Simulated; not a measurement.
# Single-point calculation, with input and output: Ge2Se3

System: Ge2Se3 (10 atoms in the cell).
Method: DFT, PBE, plane waves, PAW, no spin polarisation.

The structure was made by swapping elements on the sites of another compound; it need not be a known phase.

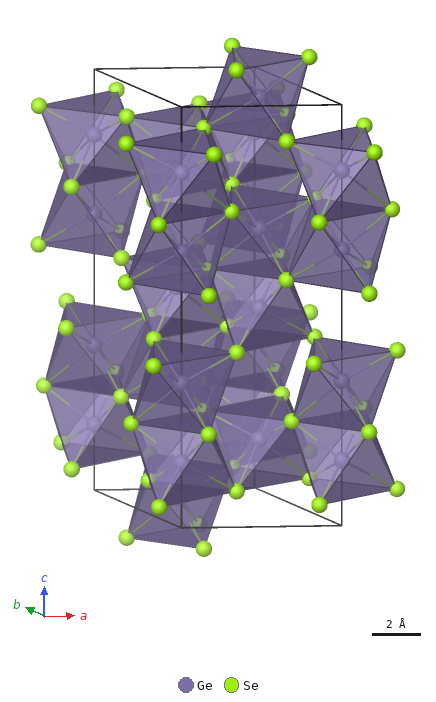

*The input geometry (polyhedral view of the cell 3 times as large as that of the calculation, set on its symmetry axes, seen at an oblique angle; polyhedra are completed across the faces of the cell).*

### Input file
```yaml
crystal:
  lattice:
    - [3.3641923988, 1.9423173871, 6.1264091957]
    - [-3.3641923988, 1.9423173871, 6.1264091957]
    - [0.0, -3.8846347741, 6.1264091957]
  atoms:
    - { symbol: Ge, position: [0.8440521349, 0.8440521349, 0.8440521349] }
    - { symbol: Ge, position: [0.6559478651, 0.6559478651, 0.6559478651] }
    - { symbol: Ge, position: [0.1559478651, 0.1559478651, 0.1559478651] }
    - { symbol: Ge, position: [0.3440521349, 0.3440521349, 0.3440521349] }
    - { symbol: Se, position: [0.0613632329, 0.4386367671, 0.75] }
    - { symbol: Se, position: [0.75, 0.0613632329, 0.4386367671] }
    - { symbol: Se, position: [0.4386367671, 0.75, 0.0613632329] }
    - { symbol: Se, position: [0.9386367671, 0.5613632329, 0.25] }
    - { symbol: Se, position: [0.25, 0.9386367671, 0.5613632329] }
    - { symbol: Se, position: [0.5613632329, 0.25, 0.9386367671] }
basis:
  ecutwfc: 420
kpoints:
  mp_grid: { grid: [6, 6, 6] }
hamiltonian:
  xc: pbe
scf:
  occupations: { method: gaussian, width: 0.1 }
output:
  forces: true
  eigenvalues: true
  stress: true
```

Machine: 1 thread of Intel Xeon @ 2.50GHz (Skylake/Cascade Lake), 192 GiB of memory available, shared host.

Launch command:
```bash
dft run input.yaml --threads 1 --pin off --max-ram 2560MiB --backend cpu --events-out ev --progress --plain --runs-dir out
```

### Log
```
Engine: dft, x86_64-unknown-linux-gnu
Pseudopotentials: kind: paw
Pseudopotential: Ge, paw, valence charge 14, recommended cutoff 420 eV (normal), Ge.paw
Pseudopotential: Se, paw, valence charge 16, recommended cutoff 420 eV (normal), Se.paw
Functional definition: PBE
  parameter kappa = 0.804
  parameter beta = 0.06672455060314922
  exchange = pbe_x(kappa = kappa, mu = beta*pi^2/3)
  correlation = pbe_c(beta = beta)
Crystal: 10 atoms, lattice volume = 240.192 Å³
Basis set: ecut = 420 eV, 4695 PW (Γ), exchange–correlation on 100×100×100 points (8 copies of the dense FFT grid, shifted against one another)
Bands: 92, of which v1, the nominal top of the filled ones, is band 76 counted from 1 (75 counted from 0)
Symmetry: 12 space group operations
Space group: R-3c (ITA 167), of the structure as read, at distance tolerance 6.2e-5 Å
k-points: 32 of 216
Non-local potential: Ge, projectors of the file, l = 0: 2, l = 1: 2, l = 2: 3, l = 3: 1
Non-local potential: Se, projectors of the file, l = 0: 2, l = 1: 2, l = 2: 3, l = 3: 1
PAW form: soft (Blöchl's): semilocal exchange-correlation on the pseudo side does not see the compensation charge
PAW one-centre angular grid: Ge, 590 points (default); XC on 64 Gauss nodes
PAW one-centre angular grid: Se, 590 points (default); XC on 64 Gauss nodes
Initial density: superposition of atomic densities (neutral atoms: chi_scale 0, normalization atom), corrected by the library's trained network
Initial wavefunctions: pseudopotential atomic-orbital guess
Functional: x = pbe(κ = 0.804, μ = 0.2195149727645171), c = pbe(β = 0.06672455060314922)
SCF iter   1: F=—  HF=-49995.233478 eV  |F-HF|=—  |Δ(HF+E_count)|=         —  Δρ=2.14e-3  dr2=1.00e-2  ethr=1.77e-3  ⟨swp⟩=5.1  Hψ=9970  notcnv=0  defer=63
preconditioner: auto → LDOS  [metal: Δε(μ)=0.035 eV  Ē_g=9.650 eV  σ=0.100 eV  W_gap=0.19  n_scr=58 (ndim 8)  ℏωp=17.3 eV  f_vac=0.075  D(μ)=5.47/eV (n_scr^D=32)  β→1.0]
SCF iter   2: F=—  HF=-49995.231142 eV  |F-HF|=—  |Δ(HF+E_count)|=   2.34e-3  Δρ=7.19e-4  dr2=1.06e-3  ethr=6.61e-6  ⟨swp⟩=3.0  Hψ=6064  notcnv=0  defer=95
SCF iter   3: F=—  HF=-49995.230980 eV  |F-HF|=—  |Δ(HF+E_count)|=   1.62e-4  Δρ=1.46e-4  dr2=4.26e-5  ethr=6.95e-7  ⟨swp⟩=2.0  Hψ=5107  notcnv=0  defer=95
SCF iter   4: F=—  HF=-49995.230945 eV  |F-HF|=—  |Δ(HF+E_count)|=   3.51e-5  Δρ=3.87e-5  dr2=5.84e-6  ethr=2.81e-8  ⟨swp⟩=2.0  Hψ=5109  notcnv=0  defer=95
SCF iter   5: F=—  HF=-49995.230945 eV  |F-HF|=—  |Δ(HF+E_count)|=   7.25e-7  Δρ=1.23e-5  dr2=3.70e-7  ethr=3.84e-9  ⟨swp⟩=2.0  Hψ=5110  notcnv=0  defer=95
SCF iter   6: F=-49995.230944 eV  HF=-49995.230944 eV  |F-HF|=9.98e-9  |Δ(HF+E_count)|=   2.03e-8  Δρ=3.10e-6  dr2=2.66e-8  ethr=6.58e-11  ⟨swp⟩=9.1  Hψ=14177  notcnv=0
SCF 1 converged in 6 iterations: F = -49995.230944 eV  dr2 = 2.66e-8
  greatest PAW one-centre occupation: 1.000 electrons in one spin orbital (limit 2), on the Se atom at site 9 (counted from 0), in its partial waves of l = 2
SCF converged after 6 iterations
Free energy (F): -49995.230944 eV
Harris-Foulkes:  -49995.230944 eV  (|F-HF|=9.98e-9)
Internal energy: -49995.203397 eV  (E = F + TS)
E sigma→0 (E₀):  -49995.217171 eV
Entropy (-TS):   -0.027547 eV (-2.755 meV/atom)
Fermi energy:    7.957986 eV
--- Per-component energies (eV) ---
  E_band       = -2931.550214
  E_kinetic    = 1145.801537
  E_local      = -24457.472767  (includes V_loc(G=0)·N_el)
  E_nonlocal   = -1909.987219
  E_hartree    = 11524.709252
  E_xc         = -923.717805
  E_vxc        = -841.965069  (∫ρ·V_xc dr)
  E_paw        = -19536.224662  (= ΣΔE_a)
  E_vpaw       = 82.658075  (= ΣTr[D̂ρ^β])
  E_aug_tail   = -0.002361  (compensation charges beyond the density's cutoff)
  E_ewald      = -15838.309373
  E_smearing   = -0.027547  (= −TS)
  E_closure    = 0.000000  (closes the sum)
  Σ components = -49995.230944   (vs F -49995.230944, Δ=0.00e0)
--- Forces (eV/Å), atoms counted from 1 ---
  atom   1  Ge     0.00000000    -0.00000000    -0.00079856
  atom   2  Ge     0.00000000     0.00000000     0.00079856
  atom   3  Ge    -0.00000000     0.00000000     0.00079856
  atom   4  Ge     0.00000000    -0.00000000    -0.00079856
  atom   5  Se    -0.00060499     0.00000000    -0.00000000
  atom   6  Se     0.00030250    -0.00052394     0.00000000
  atom   7  Se     0.00030250     0.00052394    -0.00000000
  atom   8  Se     0.00060499    -0.00000000     0.00000000
  atom   9  Se    -0.00030250     0.00052394    -0.00000000
  atom  10  Se    -0.00030250    -0.00052394     0.00000000
  max |Σ_I F_I| component: 3.24e-17 eV/Å
--- Stress (GPa, compression-positive) ---
        0.003366      -0.000000      -0.000000
       -0.000000       0.003366      -0.000000
       -0.000000      -0.000000      -0.008008
  P = ⅓ Tr σ = -0.0004 GPa (-0.004 kbar)
--- Band table (eV; the first three rows and the last of 32) ---
  k-point 0: bands = ["-39.6136", "-39.6135", "-39.6135", "-39.6132", "-39.6130", "-39.6130", "-39.6126", "-39.6126", "-39.6125", "-39.6125", "-39.6125", "-39.6124", "-39.5489", "-39.5489", "-39.5488", "-39.5488", "-39.5487", "-39.5487", "-39.5284", "-39.5284", "-39.5284", "-39.5283", "-39.5283", "-39.5282", "-39.5134", "-39.5133", "-39.5132", "-39.5132", "-39.5131", "-39.5131", "-16.8425", "-16.8425", "-16.8381", "-16.8381", "-16.8354", "-16.8354", "-16.8352", "-16.8352", "-16.8339", "-16.8318", "-16.8254", "-16.8254", "-16.8238", "-16.8238", "-16.8237", "-16.8237", "-16.8223", "-16.8223", "-16.8222", "-16.8192", "-6.4748", "-4.7910", "-4.6251", "-4.6251", "-4.3334", "-4.3334", "-1.3373", "-1.1426", "0.0707", "2.4866", "2.5696", "2.5696", "3.8555", "3.8555", "3.8652", "4.4348", "5.9057", "5.9144", "5.9144", "6.3840", "6.3840", "6.8338", "6.8338", "7.0856", "7.0856", "8.2043", "8.3268", "9.6429", "10.1015", "10.1015", "10.4980", "10.4980", "10.7677", "11.9070", "12.4613", "12.4613", "13.0609", "13.3099", "13.8634", "14.9375", "14.9802", "14.9802"]
  k-point 1: bands = ["-39.6136", "-39.6135", "-39.6134", "-39.6132", "-39.6130", "-39.6130", "-39.6126", "-39.6126", "-39.6125", "-39.6125", "-39.6125", "-39.6124", "-39.5489", "-39.5489", "-39.5488", "-39.5488", "-39.5488", "-39.5488", "-39.5285", "-39.5284", "-39.5284", "-39.5283", "-39.5283", "-39.5282", "-39.5134", "-39.5133", "-39.5132", "-39.5132", "-39.5131", "-39.5131", "-16.8426", "-16.8424", "-16.8387", "-16.8387", "-16.8353", "-16.8353", "-16.8350", "-16.8348", "-16.8336", "-16.8319", "-16.8255", "-16.8254", "-16.8245", "-16.8244", "-16.8233", "-16.8229", "-16.8223", "-16.8222", "-16.8217", "-16.8193", "-6.3846", "-4.8659", "-4.6884", "-4.6468", "-4.4037", "-4.3472", "-1.1857", "-0.9726", "-0.0483", "2.1680", "2.7907", "2.9137", "3.5479", "3.8624", "4.2234", "4.7256", "5.4557", "5.7509", "5.9302", "6.1690", "6.4100", "6.4839", "6.9483", "7.0560", "7.2872", "8.2822", "8.4217", "9.0217", "9.9159", "10.0434", "10.9083", "10.9560", "11.1163", "11.7865", "12.1565", "12.5701", "12.7196", "13.2201", "13.8292", "14.4757", "14.8309", "15.0317"]
  k-point 2: bands = ["-39.6136", "-39.6135", "-39.6134", "-39.6133", "-39.6130", "-39.6130", "-39.6126", "-39.6126", "-39.6125", "-39.6125", "-39.6124", "-39.6124", "-39.5489", "-39.5488", "-39.5488", "-39.5488", "-39.5488", "-39.5488", "-39.5285", "-39.5284", "-39.5283", "-39.5283", "-39.5283", "-39.5282", "-39.5133", "-39.5133", "-39.5132", "-39.5132", "-39.5131", "-39.5131", "-16.8424", "-16.8419", "-16.8401", "-16.8399", "-16.8351", "-16.8350", "-16.8345", "-16.8343", "-16.8331", "-16.8321", "-16.8256", "-16.8255", "-16.8252", "-16.8251", "-16.8229", "-16.8224", "-16.8223", "-16.8220", "-16.8208", "-16.8196", "-6.1229", "-5.2503", "-4.6737", "-4.6456", "-4.5248", "-4.4056", "-0.8510", "-0.4787", "-0.2910", "1.3405", "3.3334", "3.4002", "3.7636", "4.1405", "4.6817", "4.7268", "4.9930", "5.5145", "5.7894", "5.8063", "6.0950", "6.2755", "6.8234", "7.0927", "7.5377", "7.9009", "8.0782", "8.4281", "10.5119", "10.5706", "11.1741", "11.2778", "11.4760", "11.5195", "12.1016", "12.1361", "12.5490", "12.7447", "13.6441", "14.1956", "14.3515", "14.7682"]
  k-point 31: bands = ["-39.6134", "-39.6134", "-39.6133", "-39.6133", "-39.6133", "-39.6133", "-39.6125", "-39.6125", "-39.6125", "-39.6125", "-39.6124", "-39.6124", "-39.5489", "-39.5489", "-39.5488", "-39.5488", "-39.5488", "-39.5488", "-39.5284", "-39.5284", "-39.5284", "-39.5284", "-39.5283", "-39.5283", "-39.5133", "-39.5133", "-39.5132", "-39.5132", "-39.5132", "-39.5132", "-16.8412", "-16.8412", "-16.8412", "-16.8412", "-16.8345", "-16.8345", "-16.8345", "-16.8345", "-16.8332", "-16.8332", "-16.8248", "-16.8248", "-16.8248", "-16.8248", "-16.8227", "-16.8227", "-16.8227", "-16.8227", "-16.8204", "-16.8204", "-5.8269", "-5.8269", "-4.4926", "-4.4926", "-4.4926", "-4.4926", "-0.7645", "-0.7645", "0.8226", "0.8226", "3.5339", "3.5339", "3.5339", "3.5339", "4.3362", "4.3362", "5.3848", "5.3848", "5.3848", "5.3848", "6.9461", "6.9461", "6.9461", "6.9461", "6.9515", "6.9515", "8.3812", "8.3812", "11.2513", "11.2513", "11.2513", "11.2513", "11.3362", "11.3362", "12.8347", "12.8347", "12.8347", "12.8347", "13.5166", "13.5166", "15.7424", "15.7424"]
```

### Results in brief

- outcome: converged
- space group (tolerance 0.01 Å): R-3c (167)
- electrons treated: 152
- free energy: −49995.2309 eV
- Fermi energy: 7.958 eV
- gap on the k-point mesh: none (metallic)
- pressure: 0.00 GPa
- largest force (length of the vector): 0.001 eV/Å
- wall time: 45 s
- peak memory: 0.85 GiB
